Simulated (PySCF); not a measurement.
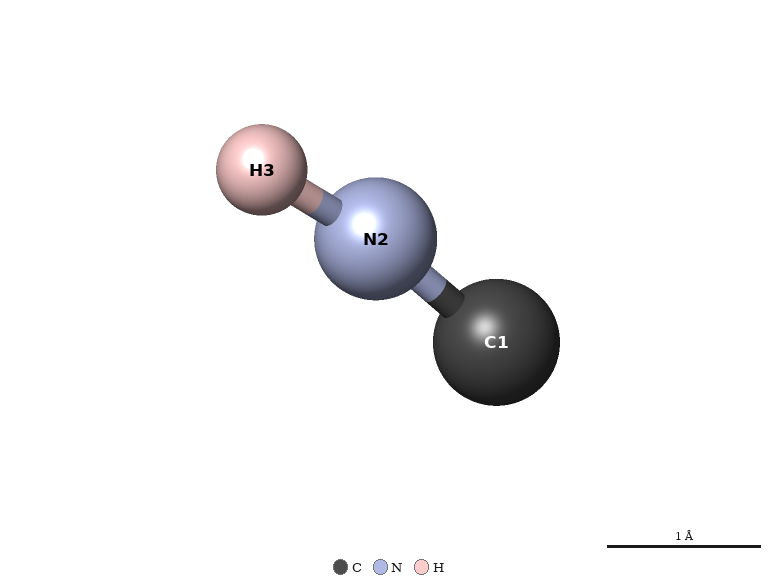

Geometry: a distorted geometry made from a computed GFN2-xTB structure, not a minimum.

List the bonds and their lengths.

| bond | length (Å) | order |
| --- | --- | --- |
| C1–N2 | 1.146 | triple |
| N2–H3 | 1.022 | single |

Cost: the PBE0/pcSseg-1 NMR shielding run behind this (3 atoms in its input) needed 1.5 s of wall time on one thread (processor not recorded).
